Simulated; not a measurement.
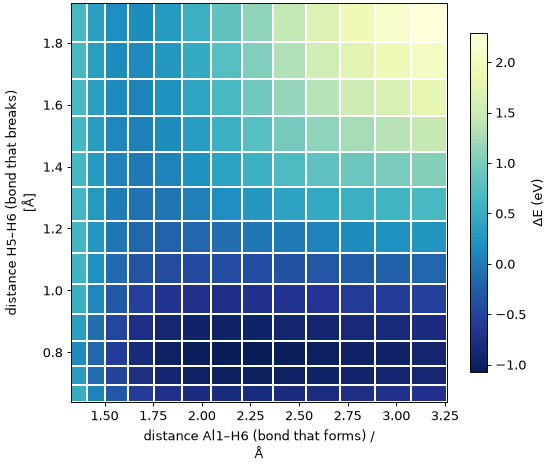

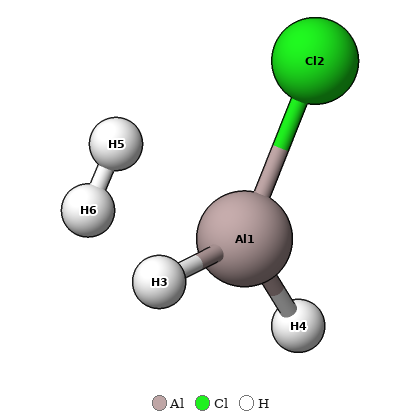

Energy landscape of the reacting system AlClH4 (fragments AlClH₂ + H₂ where the first distance is long, AlClH₄ where the second is long). The first coordinate is: distance Al1–H6 (bond that forms); the second: distance H5–H6 (bond that breaks). Relaxed at each point: all other coordinates. Grid: 13 × 13 points. Points are written as (first, second). Energies are in eV, from a guessed transition structure relaxed with its forming and breaking bonds held. Energies and slopes of some neighbouring points disagree (a jump in structure or state, or too coarse a mesh). The reference is spin-restricted, so regions where a bond is pulled apart into radicals lie too high. Method: RKS SPW92 (LDA)/def2-TZVP.

The picture shows one coloured cell a grid point. The second picture is the structure at the lowest point.

Question: Describe this landscape.

Answer: The lowest grid point is at (2.125 Å, 0.794 Å), −1.07 eV from a guessed transition structure relaxed with its forming and breaking bonds held. The highest grid point, (3.168 Å, 1.866 Å), lies 3.36 eV above the lowest.

Grid values (eV):

| second ↓, first → | 1.368 | 1.449 | 1.560 | 1.686 | 1.824 | 1.971 | 2.125 | 2.286 | 2.452 | 2.624 | 2.801 | 2.982 | 3.168 |
| --- | --- | --- | --- | --- | --- | --- | --- | --- | --- | --- | --- | --- | --- |
| 1.866 | 0.65 | 0.35 | 0.16 | 0.15 | 0.29 | 0.53 | 0.82 | 1.13 | 1.42 | 1.70 | 1.93 | 2.13 | 2.29 |
| 1.742 | 0.65 | 0.34 | 0.14 | 0.13 | 0.25 | 0.47 | 0.75 | 1.03 | 1.30 | 1.55 | 1.75 | 1.92 | 2.05 |
| 1.621 | 0.65 | 0.33 | 0.12 | 0.09 | 0.20 | 0.41 | 0.65 | 0.91 | 1.15 | 1.35 | 1.52 | 1.65 | 1.76 |
| 1.504 | 0.64 | 0.32 | 0.10 | 0.05 | 0.14 | 0.32 | 0.54 | 0.75 | 0.95 | 1.11 | 1.24 | 1.35 | 1.43 |
| 1.389 | 0.63 | 0.30 | 0.07 | 0.00 | 0.06 | 0.20 | 0.38 | 0.54 | 0.69 | 0.81 | 0.90 | 0.99 | 1.06 |
| 1.278 | 0.63 | 0.28 | 0.03 | −0.07 | −0.05 | 0.05 | 0.16 | 0.27 | 0.37 | 0.46 | 0.53 | 0.60 | 0.66 |
| 1.171 | 0.61 | 0.25 | −0.03 | −0.17 | −0.20 | −0.17 | −0.11 | −0.05 | 0.02 | 0.08 | 0.14 | 0.19 | 0.24 |
| 1.068 | 0.59 | 0.20 | −0.13 | −0.32 | −0.41 | −0.44 | −0.43 | −0.39 | −0.35 | −0.30 | −0.25 | −0.21 | −0.17 |
| 0.970 | 0.52 | 0.10 | −0.28 | −0.53 | −0.67 | −0.73 | −0.73 | −0.72 | −0.68 | −0.64 | −0.60 | −0.56 | −0.53 |
| 0.878 | 0.35 | −0.08 | −0.48 | −0.74 | −0.89 | −0.95 | −0.97 | −0.96 | −0.93 | −0.90 | −0.86 | −0.83 | −0.79 |
| 0.794 | 0.13 | −0.18 | −0.57 | −0.83 | −0.98 | −1.05 | −1.07 | −1.07 | −1.04 | −1.01 | −0.98 | −0.95 | −0.92 |
| 0.720 | 0.31 | −0.11 | −0.50 | −0.76 | −0.91 | −0.99 | −1.01 | −1.01 | −0.99 | −0.96 | −0.93 | −0.90 | −0.88 |
| 0.666 | 0.50 | 0.08 | −0.31 | −0.57 | −0.72 | −0.79 | −0.82 | −0.82 | −0.80 | −0.77 | −0.75 | −0.72 | −0.70 |

The input of one point:

```yaml
crystal:
  periodic: [false, false, false]
  atoms:
    - { symbol: Al, position_ang: [-0.382075, -0.367963, -0.442807] }
    - { symbol: Cl, position_ang: [0.47185, 1.034936, -1.767683] }
    - { symbol: H, position_ang: [0.381743, -1.740926, -0.227912] }
    - { symbol: H, position_ang: [-1.78497, -0.012748, 0.205521] }
    - { symbol: H, position_ang: [0.810886, 0.801631, 0.857386] }
    - { symbol: H, position_ang: [0.502568, 0.285069, 1.375594] }
basis:
  gaussian: { orbitals: def2-TZVP }
hamiltonian:
  xc: lda
output:
  forces: true
relax:
  f_tol: 0.02
  max_steps: 50
  escape_saddle: false
  constraints: [{ distance: [0, 5] }, { distance: [4, 5] }]
scf:
  lower_state_search: "off"
```

Each point was launched as `dft run input.yaml --threads 1 --pin off --max-ram 2560MiB --backend cpu --events-out ev --progress --plain --runs-dir out`. The whole map (169 points run) took 11 min on 1 thread of Arm Neoverse V1, with other jobs on the host.
